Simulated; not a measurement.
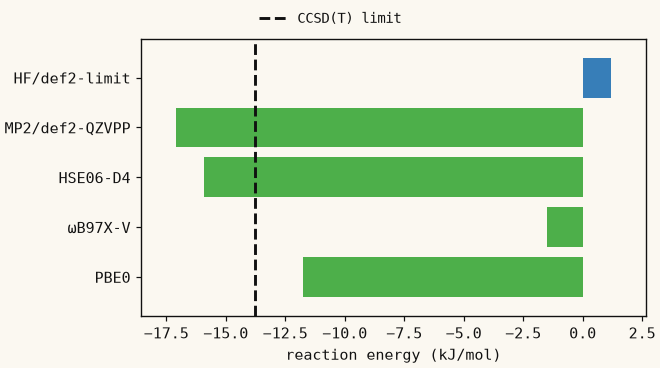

Electronic reaction energy of C₂H₆FGeN (C[N](C)[Ge][F]) [singlet] + HCl (Cl) → C₂H₆ClGeN (C[N](C)[Ge][Cl]) [singlet] + HF (F) (SMILES in brackets) at several levels (functionals in def2-TZVPP unless a basis is named), isolated molecules at PBE0-D4 triple-zeta geometries, minima by their frequencies, no zero-point or thermal terms. The line is frozen-core CCSD(T) at the basis limit (MP2 extrapolated from triple and quadruple zeta, plus CCSD(T) less MP2 in a smaller set). No dispersion term is added to PBE0. The distance of MP2/def2-QZVPP to the limit includes basis error. The limit lies 4.8 kJ/mol from CCSD(T)/def2-TZVPP, so the line itself is uncertain by a part of that.

Q: What range do the values span, the line included?

A: From −17.1 kJ/mol (MP2/def2-QZVPP) to 1.2 kJ/mol (HF/def2-limit).

Q: Give the values.

A:
```csv
level,kJ/mol,less CCSD(T) limit
HF/def2-limit,1.2,14.9
MP2/def2-QZVPP,−17.1,−3.3
HSE06-D4,−15.9,−2.2
ωB97X-V,−1.5,12.3
PBE0,−11.7,2.0
CCSD(T) limit,−13.8,0.0
```

Known limits of this run: no scalar relativity up to krypton; outer-core shells are correlated without core-valence functions, which makes the correlated values less sure; one conformer of each flexible molecule.
